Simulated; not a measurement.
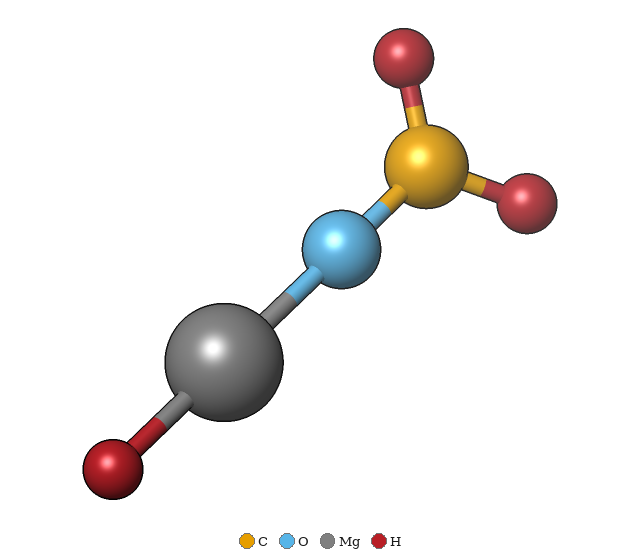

Rendered structure (ball-and-stick style). Every bond is drawn as one stick, whatever its order.

The species is neutral and a spin doublet. The computed structure is the end point of a PBE0-D4/def2-TZVP optimisation. No frequency run is at hand to confirm it as a minimum.

**Count the atoms of each element.**

CH₃MgO, 6 atoms: 1 carbon, 3 hydrogen, 1 magnesium and 1 oxygen.

**Count the bonded pairs by element.**

2 C–H, 1 C–O, 1 Mg–O, 1 Mg–H. Sticks follow a distance rule.

More results for the same structure follow; atom numbers are the same in all pictures, views and colours differ.

Geometry

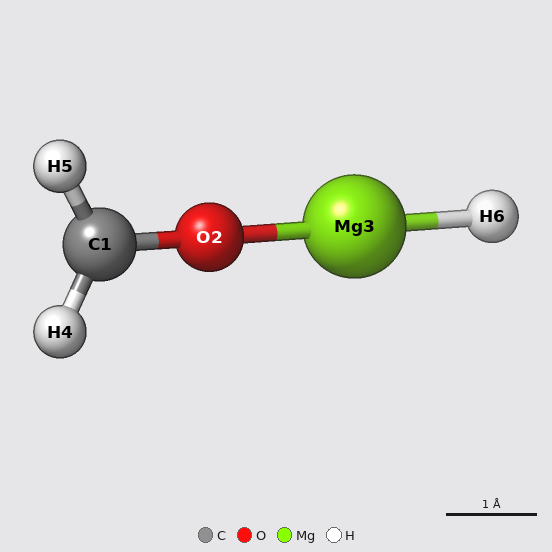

No frequency run is at hand to confirm it as a minimum.

Give the bond lengths.

| bond | length (Å) |
| --- | --- |
| C1–O2 | 1.321 |
| C1–H4 | 1.086 |
| C1–H5 | 1.086 |
| O2–Mg3 | 1.779 |
| Mg3–H6 | 1.687 |

Electronic properties

No frequency run is at hand to confirm it as a minimum. Level of theory: UKS PBE0-D4/def2-TZVPP.

Predict the main results.

- HOMO energy (Kohn–Sham orbital): −4.18 eV
- ⟨S²⟩ of the determinant: 0.754

Charges

The questions are on Mulliken charges. No frequency run is at hand to confirm it as a minimum. Properties computed with UKS PBE0-D4/def2-TZVP.

List the Mulliken charges.

```json
{"atom": "C1", "value (e)": "−0.19"}
{"atom": "O2", "value (e)": "−0.56"}
{"atom": "Mg3", "value (e)": "0.68"}
{"atom": "H4", "value (e)": "0.10"}
{"atom": "H5", "value (e)": "0.10"}
{"atom": "H6", "value (e)": "−0.13"}
```

Dipole moment

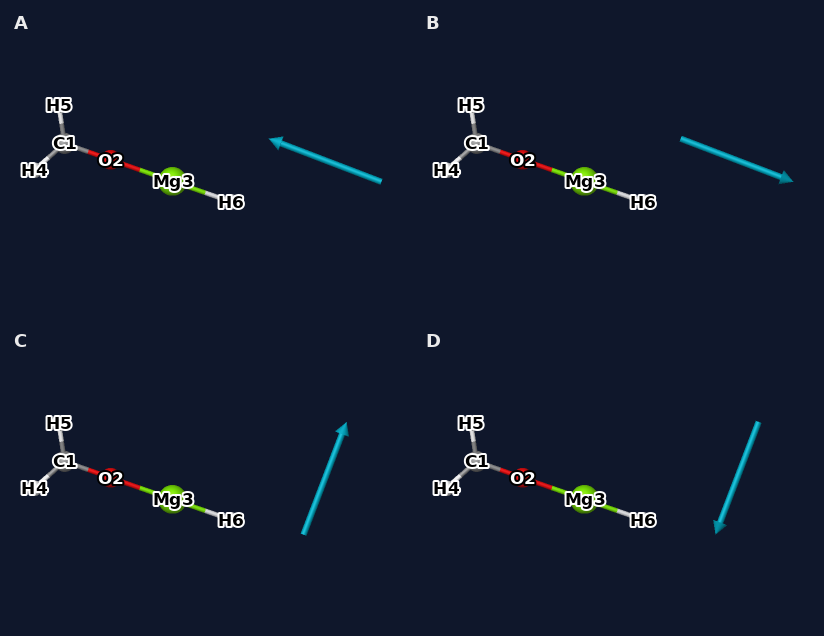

The same molecule four times, each with an arrow. No frequency run is at hand to confirm it as a minimum. Properties computed with UKS PBE0-D4/def2-TZVP.

**Which arrow points along the dipole moment, from the negative to the positive end?**

B. The dipole moment is 0.85 D; it points from the side of H4, H5 to the side of H6 (the outermost atoms at the two ends).

Mulliken values depend strongly on the basis set and can even reverse the polarity of a bond.

Wall-clock times with 6 atoms in the input: PBE0-D4/def2-TZVPP, 2.5 s; PBE0-D4/def2-TZVP, 21 s. They ran on 2 threads of Arm Neoverse V1. Launch command: `dft run in.yaml --threads 2 --pin off --events-out ev --progress --plain --max-ram 4352MiB`. Each time covers all that its run computed. The hosts were shared, and the program was a development build.
